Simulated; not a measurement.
# Puckered GeSe bilayer (AB) in a perpendicular field, part 2 of 4

Wanted: the out-of-plane response of the puckered GeSe bilayer (AB). A positive field points along +c.

Plane-wave DFT, PBE-D3(BJ), built-in PAW (the session's first sound run).

So far. Step 2 (Relaxation): The lattice constant a goes from 4.260 to 4.316 Å.

**3. Atoms held, field 0, start network**

A sawtooth potential applies the field, turning back in the middle of the vacuum. With the dipole correction the typed value is the field outside the slab. The induced dipole is small, so the SCF threshold is tight.

The cell differs from the one that the last finished run ended in (c 47.392 → 26.071 Å).

Contents of input.yaml:

```yaml
crystal:
  lattice:
    - [4.3158741467, 0.0, 0.0]
    - [0.0, 3.9295510464, 0.0]
    - [0.0, 0.0, 26.071278662]
  atoms:
    - { symbol: Ge, position: [0.0459451738, 0.0, 0.3452074644] }
    - { symbol: Se, position: [0.4524343159, 0.5, 0.3458589317] }
    - { symbol: Se, position: [0.9536181761, 0.0, 0.4412433424] }
    - { symbol: Ge, position: [0.5480023341, 0.5, 0.4427654303] }
    - { symbol: Ge, position: [0.0480023341, 0.5, 0.5572345697] }
    - { symbol: Se, position: [0.4536181761, 0.0, 0.5587566576] }
    - { symbol: Se, position: [0.9524343159, 0.5, 0.6541410683] }
    - { symbol: Ge, position: [0.5459451738, 0.0, 0.6547925356] }
kpoints:
  mp_grid: { grid: [10, 12, 1] }
  band_path:
    path:
      - [0, 0, 0]
      - [0.5, 0, 0]
      - [0.5, 0.5, 0]
      - [0, 0, 0]
      - [0, 0.5, 0]
      - [0.5, 0.5, 0]
    npoints: 16
hamiltonian:
  xc: pbe
  dispersion: d3bj
scf:
  occupations: { method: fermi_dirac, width: 0.02585 }
  convergence: { dr2_threshold: 1.0e-10 }
efield:
  axis: 3
  dipole_correction: true
  ramp_position: 0.97
  ramp_width: 0.06
  amplitude: 0
output:
  dos: { projected: true, e_range: [-6, 5] }
  bader: true
  write_potential: true
  write_density: true
  volumetric_format: npy
  elf: true
```

Started as:

```
dft run input.yaml --threads 4 --pin off --max-ram 12288MiB --backend cpu --events-out ev --progress --plain --runs-dir out
```

Numbers of over 12 decimals in the logs are rounded to 6 here.

Log:

```text
[...]
Crystal: 8 atoms, lattice volume = 442.154 Å³
Basis set: ecut = 420 eV, 8661 PW (Γ)
Bands: 72, of which v1, the nominal top of the filled ones, is band 60 counted from 1 (59 counted from 0)
Symmetry: 2 space group operations
k-points: 42 of 120 (time reversal used)
[...]
SCF iter   1: F=—  HF=-39060.271856 eV  |F-HF|=—  |Δ(HF+E_count)|=         —  Δρ=1.37e-3  dr2=2.65e-2  ethr=1.77e-3  p=0.000 e·Å  D=7.25e-14 V/Å  ΔV_dip=-0.00 eV  dr2_dipole=3.54e-10  V_vac-E_F(+/−)=4.22/4.22 eV  ⟨swp⟩=7.1  Hψ=11361  notcnv=0  defer=20
efield: sawtooth ramp at fractional position 0.9700 (set: `efield.ramp_position`, or a place that a band, a saddle search or an elastic batch's reference lends), width 0.0600; the density the first Hamiltonian is built on has a dipole p = 0.000 e·Å; the dipole correction subtracts the counter field D = 7.25e-14 V/Å, which shifts the + side's vacuum level by -0.00 eV against the − side's; the planar-averaged density in the ramp window peaks in size at 5.9e-6 e/Å³
[...]
SCF iter   2: F=—  HF=-39060.267079 eV  |F-HF|=—  |Δ(HF+E_count)|=   4.78e-3  Δρ=6.91e-4  dr2=1.23e-2  ethr=2.20e-5  p=0.000 e·Å  D=3.98e-6 V/Å  ΔV_dip=-0.00 eV  dr2_dipole=1.08e-9  V_vac-E_F(+/−)=4.19/4.19 eV  ⟨swp⟩=2.6  Hψ=4820  notcnv=0  defer=227
[...]
SCF iter  12: F=-39060.266358 eV  HF=-39060.266358 eV  |F-HF|=3.13e-10  |Δ(HF+E_count)|=  7.28e-12  Δρ=4.64e-8  dr2=2.02e-11  ethr=1.00e-12  p=-0.000 e·Å  D=-5.29e-8 V/Å  ΔV_dip=0.00 eV  dr2_dipole=2.38e-14  V_vac-E_F(+/−)=4.04/4.04 eV  ⟨swp⟩=9.8  Hψ=10157  notcnv=0
[...]
SCF 1 converged in 12 iterations: F = -39060.266358 eV  dr2 = 2.02e-11
[...]
NSCF: frozen V_eff on 81 k-points
efield: sawtooth ramp at fractional position 0.9700 (kept from the solve that this one continues, or follows in the run), width 0.0600; the density the first Hamiltonian is built on has a dipole p = -0.000 e·Å; the dipole correction subtracts the counter field D = -5.29e-8 V/Å, which shifts the + side's vacuum level by +0.00 eV against the − side's; the planar-averaged density in the ramp window peaks in size at 4.0e-6 e/Å³
WARN: The output density's exchange-correlation potential varies sharply where the density is thin. Do not read a vacuum level from v_tot or v_xc, or from such a field of the output density. On a cell that repeats whose density bears no net charge and no dipole along the vacuum's axis use v_es (v_loc + v_h of the components); under efield.dipole_correction with no amplitude use v_es + v_field, which holds any externa [...]
SCF converged after 12 iterations
Free energy (F): -39060.266358 eV
[...]
Internal energy: -39060.266358 eV  (E = F + TS)
E sigma→0 (E₀):  -39060.266358 eV
Fermi energy:    1.449345 eV
Dipole field:    D = -0.000000 V/Å  (p = -0.000000 e·Å, saw-weighted, corrected)
Work function:   Φ+ = 4.0372 eV   Φ− = 4.0372 eV
Levels:          The Fermi level and band energies are counted from a zero that moves with the ramp; work functions are not
[...]
--- Band table (eV; the first three rows and the last of 42) ---
  k-point 0: bands = [... 56 lower, -0.9268, -0.7455, 0.2764, 0.3671, 2.1046, 3.4199, 3.6122, 3.6565, ... 8 higher]
  k-point 1: bands = [... 56 lower, -0.7758, -0.6526, 0.2828, 0.3625, 2.1084, 3.4847, 3.7726, 3.8770, ... 8 higher]
  k-point 2: bands = [... 56 lower, -0.5063, -0.4898, 0.2653, 0.3005, 2.1388, 3.3728, 3.7095, 3.7313, ... 8 higher]
  k-point 41: bands = [... 56 lower, -0.8329, -0.8329, -0.8226, -0.8226, 3.8616, 3.8616, 4.0216, 4.0216, ... 8 higher]
--- Bader charges: 8 sites ---
  site symbol  charge [e]  shift [e]
     0     Ge      0.6603     0.0010
     1     Se     -0.6611     0.0009
     2     Se     -0.6598     0.0010
     3     Ge      0.6606     0.0009
     4     Ge      0.6606     0.0009
     5     Se     -0.6598     0.0010
     6     Se     -0.6611     0.0009
     7     Ge      0.6602     0.0010
  estimated error of the sums over rays = 3.4e-4 e
```

Elapsed: 1.7 min, on 4 threads of Arm Neoverse V1, shared host; peak memory 2.2 GiB; 6.9 min of CPU time.

Numbers from this step:

* gap on the k-mesh: 1.178 eV
* dipole along the normal: -4.70e-7 e·Å
* gap along the path: 1.151 eV
* smallest direct gap along the path: 1.151 eV
* ionisation energy, upper face: 4.613 eV
* electron affinity, upper face: 3.462 eV
* gap, the smaller of path and mesh: 1.151 eV

Running mean over a fixed 2.8 Å (it still follows the layers) of the planar mean; the ramp of the sawtooth is left out. Table of electron's electrostatic potential energy less the Fermi level by z:

```tsv
z (Å)	electron's electrostatic potential energy less the Fermi level (eV)
4	4.04
6	3.98
8	-1.17
10	-4.29
12	-3.01
14	-2.93
16	-4.33
18	-1.45
20	3.97
22	4.04
```

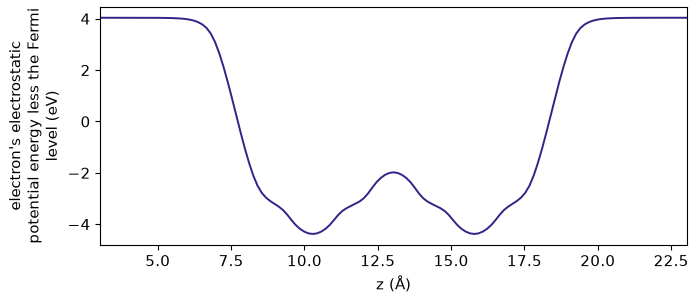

Electron's electrostatic potential energy less the Fermi level against z.

The density of states has structure finer than the step of the table below, so its rows give means over 0.5 eV, whole bins alone (the curve runs from -6 to 2.57 eV). Peaks (eV: height): -4.26: 8.24, -3.85: 9.37, -2.61: 10.9, -2.22: 7.82, -1.75: 7.33, -1.26: 12.9, 0.84: 8.63.

Density of states against energy, zero at the Fermi level of the run, which the smearing sets inside the gap; means over each step:

```tsv
energy (eV)	density of states (states/eV a cell)
-5.5	1.39
-5.0	3.55
-4.5	4.36
-4.0	6.28
-3.5	5.36
-3.0	5.75
-2.5	6.74
-2.0	4.59
-1.5	6.53
-1.0	3.52
-0.5	0.137
0.0	0
0.5	0.641
1.0	5.08
1.5	4.46
2.0	6.15
```

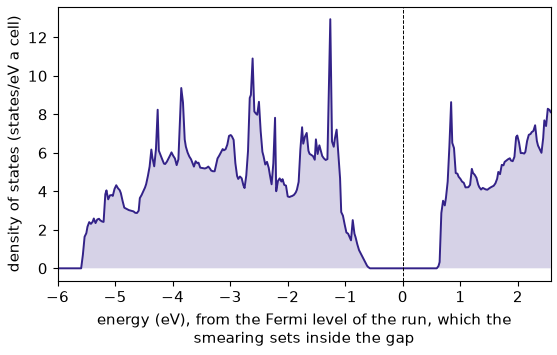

Density of states, plotted against energy.

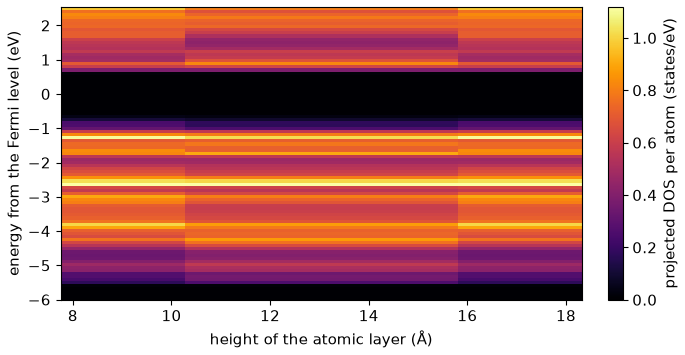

Projected DOS per atom over height of the atomic layer and energy from the Fermi level. Layers: GeSe GeSe GeSe GeSe from below.

The electronic bands at the labelled points (eV, zero at the Fermi level of the run, which the smearing sets inside the gap):

```tsv
point	band 57	band 58	band 59	band 60	band 61	band 62	band 63	band 64
Γ	-2.38	-2.19	-1.17	-1.08	0.66	1.97	2.16	2.21
X	-1.19	-1.19	-0.89	-0.89	0.86	0.86	1.24	1.24
S	-2.28	-2.28	-2.27	-2.27	2.41	2.41	2.57	2.57
Γ	-2.38	-2.19	-1.17	-1.08	0.66	1.97	2.16	2.21
Y	-1.67	-1.54	-1.53	-1.47	0.80	0.85	0.93	0.94
S	-2.28	-2.28	-2.27	-2.27	2.41	2.41	2.57	2.57
```

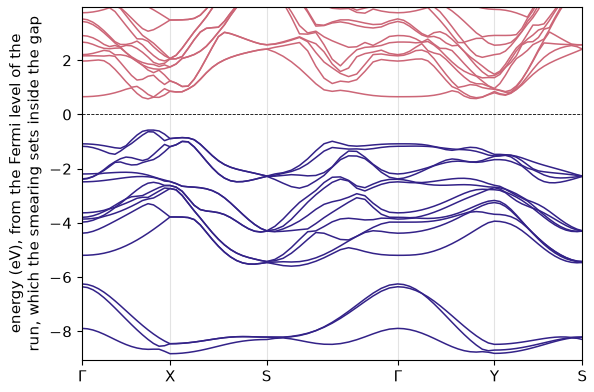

Electronic bands along the path; lines of filled and empty bands in two colours.

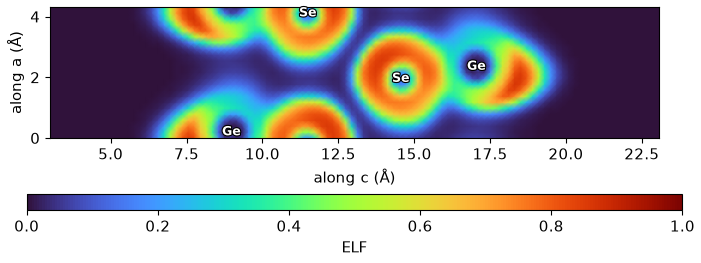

ELF in the ca plane at fractional y = 0.000, with atoms of Ge and Se within 0.2 Å of it. It is the smooth field of the valence electrons, not physical close to the nuclei. The far vacuum is left out of the map.

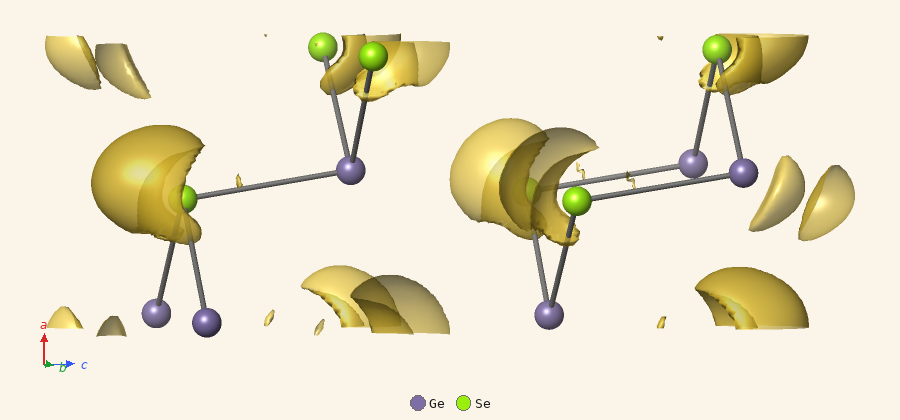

Surface of ELF = 0.79.

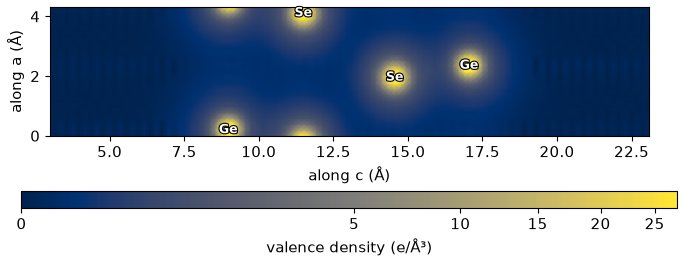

Valence density in the ca plane at fractional y = 0.000, with atoms of Ge and Se within 0.2 Å of it. It is the smooth field of the valence electrons, not physical close to the nuclei. The colour scale is stretched toward low values. The far vacuum is left out of the map.

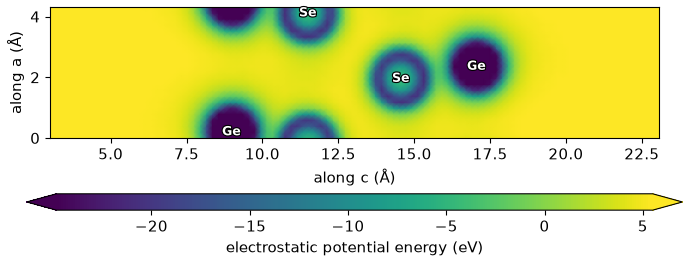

Electrostatic potential energy in the ca plane at fractional y = 0.000, with atoms of Ge and Se within 0.2 Å of it. With pseudopotentials it is smooth inside the atoms' cores, unlike the true potential. The far vacuum is left out of the map.

The gap is 1.15 eV, with the valence edge 4.61 eV and the conduction edge 3.46 eV under the upper vacuum level.

**4. Single point, field 0.1 V/Å**

input.yaml: that of step 3 with these lines changed.

```diff
@@ -34,8 +34,6 @@
   dipole_correction: true
-  ramp_position: 0.97
-  ramp_width: 0.06
-  amplitude: 0
+  ramp_position: 0.9578
+  ramp_width: 0.0844
+  amplitude: 0.1
 output:
-  dos: { projected: true, e_range: [-6, 5] }
-  bader: true
   write_potential: true
@@ -43,2 +41 @@
   volumetric_format: npy
-  elf: true
```

Log:

```text
[...]
Crystal: 8 atoms, lattice volume = 442.154 Å³
Basis set: ecut = 420 eV, 8661 PW (Γ)
Bands: 72, of which v1, the nominal top of the filled ones, is band 60 counted from 1 (59 counted from 0)
Symmetry: 2 space group operations
k-points: 42 of 120 (time reversal used)
[...]
k-point 0: bands = [... 56 lower, -0.9112, -0.7440, 0.2702, 0.3725, 2.1026, 3.4171, 3.6074, 3.6604, ... 8 higher]
  k-point 1: bands = [... 56 lower, -0.7795, -0.6495, 0.2763, 0.3683, 2.1065, 3.4824, 3.7695, 3.8784, ... 8 higher]
  k-point 2: bands = [... 56 lower, -0.5198, -0.4777, 0.2560, 0.3095, 2.1370, 3.3712, 3.7027, 3.7363, ... 8 higher]
  k-point 41: bands = [... 56 lower, -0.8560, -0.8474, -0.8106, -0.7986, 3.8418, 3.8803, 3.9888, 4.0532, ... 8 higher]
[key lines of the parts left out:]
SCF converged after 15 iterations
Free energy (F): -39060.271130 eV
Fermi energy:    1.449798 eV
Dipole field:    D = 0.039061 V/Å  (p = 0.095445 e·Å, saw-weighted, corrected)
```

The job ended after 95 s (4 threads; peak memory 1.8 GiB).

The dipole is 0.0954 e·Å, and the gap 1.141 eV.

**5. Single point, field -0.1 V/Å**

input.yaml: that of step 4 with these lines changed.

```diff
@@ -36,3 +36,3 @@
   ramp_width: 0.0844
-  amplitude: 0.1
+  amplitude: -0.1
 output:
```

Log:

```text
[...]
Crystal: 8 atoms, lattice volume = 442.154 Å³
Basis set: ecut = 420 eV, 8661 PW (Γ)
Bands: 72, of which v1, the nominal top of the filled ones, is band 60 counted from 1 (59 counted from 0)
Symmetry: 2 space group operations
k-points: 42 of 120 (time reversal used)
[...]
k-point 0: bands = [... 56 lower, -0.9112, -0.7440, 0.2702, 0.3725, 2.1026, 3.4171, 3.6074, 3.6604, ... 8 higher]
  k-point 1: bands = [... 56 lower, -0.7795, -0.6495, 0.2763, 0.3683, 2.1065, 3.4824, 3.7695, 3.8784, ... 8 higher]
  k-point 2: bands = [... 56 lower, -0.5198, -0.4777, 0.2560, 0.3095, 2.1370, 3.3712, 3.7027, 3.7363, ... 8 higher]
  k-point 41: bands = [... 56 lower, -0.8560, -0.8474, -0.8106, -0.7986, 3.8418, 3.8803, 3.9888, 4.0532, ... 8 higher]
[key lines of the parts left out:]
SCF converged after 15 iterations
Free energy (F): -39060.271130 eV
Fermi energy:    1.449798 eV
Dipole field:    D = -0.039061 V/Å  (p = -0.095445 e·Å, saw-weighted, corrected)
```

It took 96 s on 4 threads; peak memory 1.8 GiB.

The dipole is -0.0954 e·Å, and the gap 1.141 eV.

**6. Atoms held, field 0.5 V/Å**

input.yaml: that of step 5 with these lines changed.

```diff
@@ -34,5 +34,5 @@
   dipole_correction: true
-  ramp_position: 0.9578
-  ramp_width: 0.0844
-  amplitude: -0.1
+  ramp_position: 0.8952
+  ramp_width: 0.2097
+  amplitude: 0.5
 output:
```

Log:

```text
[...]
Crystal: 8 atoms, lattice volume = 442.154 Å³
Basis set: ecut = 420 eV, 8661 PW (Γ)
Bands: 72, of which v1, the nominal top of the filled ones, is band 60 counted from 1 (59 counted from 0)
Symmetry: 2 space group operations
k-points: 42 of 120 (time reversal used)
[...]
k-point 0: bands = [... 56 lower, -0.8344, -0.7141, 0.1848, 0.4365, 2.0502, 3.3151, 3.5146, 3.6969, ... 8 higher]
  k-point 1: bands = [... 56 lower, -0.8366, -0.6040, 0.1930, 0.4329, 2.0557, 3.3765, 3.7077, 3.8836, ... 8 higher]
  k-point 2: bands = [... 56 lower, -0.6104, -0.4205, 0.1783, 0.3783, 2.0904, 3.3262, 3.5977, 3.7464, ... 8 higher]
  k-point 41: bands = [... 56 lower, -0.9560, -0.9540, -0.7305, -0.7116, 3.7511, 3.8456, 3.9431, 4.1666, ... 8 higher]
[key lines of the parts left out:]
SCF converged after 14 iterations
Free energy (F): -39060.385722 eV
Fermi energy:    1.443736 eV
Dipole field:    D = 0.195513 V/Å  (p = 0.477737 e·Å, saw-weighted, corrected)
```

It took 98 s on 4 threads; peak memory 1.8 GiB.

The dipole is 0.478 e·Å, and the gap 0.988 eV.

**7. Single point, field -0.3 V/Å**

input.yaml: that of step 6 with these lines changed.

```diff
@@ -34,6 +34,8 @@
   dipole_correction: true
-  ramp_position: 0.8952
-  ramp_width: 0.2097
-  amplitude: 0.5
+  ramp_position: 0.9551
+  ramp_width: 0.0899
+  amplitude: -0.3
 output:
+  dos: { projected: true, e_range: [-6, 5] }
+  bader: true
   write_potential: true
@@ -41 +43,2 @@
   volumetric_format: npy
+  elf: true
```

Log:

```text
[...]
Crystal: 8 atoms, lattice volume = 442.154 Å³
Basis set: ecut = 420 eV, 8661 PW (Γ)
Bands: 72, of which v1, the nominal top of the filled ones, is band 60 counted from 1 (59 counted from 0)
Symmetry: 2 space group operations
k-points: 42 of 120 (time reversal used)
[...]
--- Bader charges: 8 sites ---
  site symbol  charge [e]  shift [e]
     0     Ge      0.6745     0.0010
     1     Se     -0.6486     0.0009
     2     Se     -0.6649     0.0010
     3     Ge      0.6545     0.0009
     4     Ge      0.6665     0.0009
     5     Se     -0.6544     0.0010
     6     Se     -0.6734     0.0009
     7     Ge      0.6458     0.0010
  estimated error of the sums over rays = 3.5e-4 e
[key lines of the parts left out:]
SCF converged after 13 iterations
Free energy (F): -39060.309314 eV
Fermi energy:    1.449526 eV
Dipole field:    D = -0.117222 V/Å  (p = -0.286431 e·Å, saw-weighted, corrected)
```

Elapsed: 1.9 min, on 4 threads; peak memory 2.2 GiB; 7.7 min of CPU time.

The dipole is -0.286 e·Å, and the gap 1.072 eV.

**8. Response, atoms held**

This step: plane-wave DFT, PBE-D3(BJ), built-in PAW; response to a field along the normal, atoms held.

The dipoles give the slope, and the difference of two potentials shows where the field is screened.

Numbers from this step:

| Property | Result |
| --- | --- |
| equivalent conductor thickness p/(ε₀AE) | 10.18 Å |
| distance between the outer atoms | 8.071 Å |

Dipole of the cell against applied field:

```tsv
applied field (V/Å)	dipole of the cell (e·Å)
-0.300	-0.286
-0.100	-0.0954
0.000	0
0.100	0.0954
0.500	0.478
```

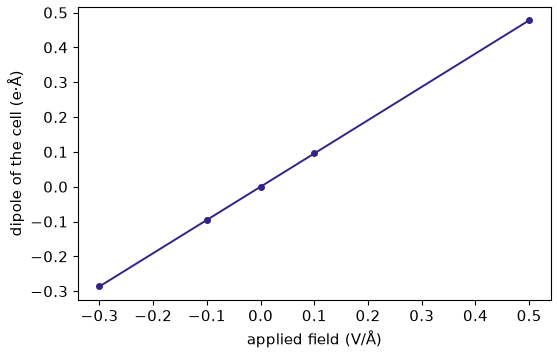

Dipole of the cell against applied field.

Local field over the applied field, running mean. From the potentials at -0.1 and 0.1 V/Å; running mean over 2.5 Å. Local field over applied field against z:

```tsv
z (Å)	local field over applied field
5	0.994
6	0.955
7	0.752
8	0.384
9	0.0986
10	0.0405
11	0.0329
12	0.111
13	0.142
14	0.117
15	0.0348
16	0.0412
17	0.0858
18	0.360
19	0.727
20	0.949
21	0.993
22	0.999
```

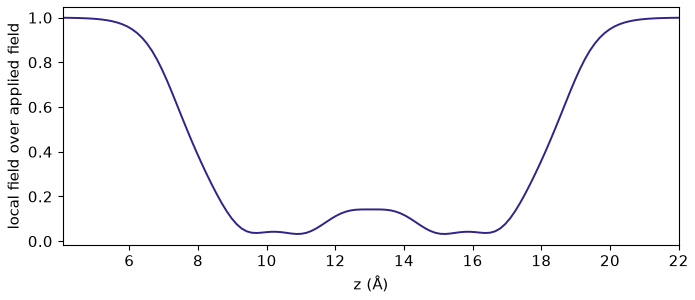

Local field over applied field, plotted against z.

The induced electron density oscillates, so the rows of the table below give means over windows of 1.74 Å about each position, cut where the curve ends. Its maxima inside the range that stand out by 2 % of the span (Å: e/Å³ per V/Å): 8.0: 0.00421, 9.7: 5.5e-4, 11.4: 6.4e-4, 13.6: 0.00211, 15.4: 5.2e-4, 16.9: 5.9e-4. Its minima: 9.1: -5.9e-4, 10.7: -5.2e-4, 12.5: -0.00211, 14.6: -6.4e-4, 16.4: -5.5e-4, 18.1: -0.00421.

Electrons, planar mean, per unit field. Induced electron density against z; means over each step:

```tsv
z (Å)	induced electron density (e/Å³ per V/Å)
4.93	3.6e-5
6.67	0.00110
8.41	0.00186
10.15	-1.5e-5
11.89	-6.0e-4
13.63	7.6e-4
15.37	-6.7e-5
17.11	-6.7e-4
18.85	-0.00227
20.59	-1.2e-4
```

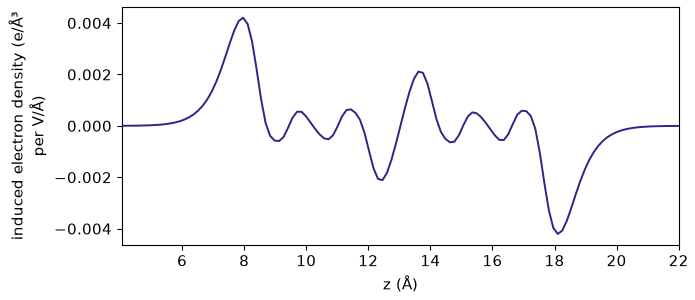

Induced electron density, plotted against z.

The smaller of the gaps on the path and on the k-mesh, counted as 0 under 0.03 eV. The gap by applied field:

```tsv
applied field (V/Å)	gap (eV)
-0.300	1.07
-0.100	1.14
0.000	1.15
0.100	1.14
0.500	0.988
```

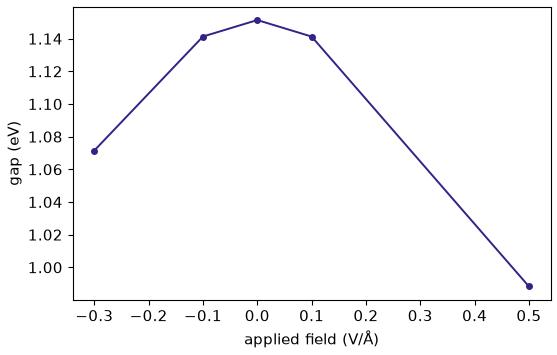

Gap against applied field.

By hand: between -0.1 and 0.1 V/Å the dipole changes by 0.1909 e·Å, a slope of 0.9544 e·Å²/V. A perfect conductor of thickness t has p = ε₀AEt, so t = 180.95 × 0.9544 / 16.959 = 10.18 Å (e/ε₀ = 180.95 V·Å, A in Å²).

The induced dipole is that of a conductor 10.18 Å thick.

[end of part 2 of 4]

[Logs are printed without paths, hosts, clocks, repeated set-up lines and the standing remarks that a program may print on its own settings, such as how far it seeks lower states.]

[Hosts, paths, dates, database ids (printed as entryN), source tags and the programs' standing remarks are cut or masked in the printed files.]

[Maps of the electrostatic potential energy from the program leave out the sawtooth potential of an applied field or a dipole correction, so their vacuum need not be flat; planar profiles and work functions include it.]
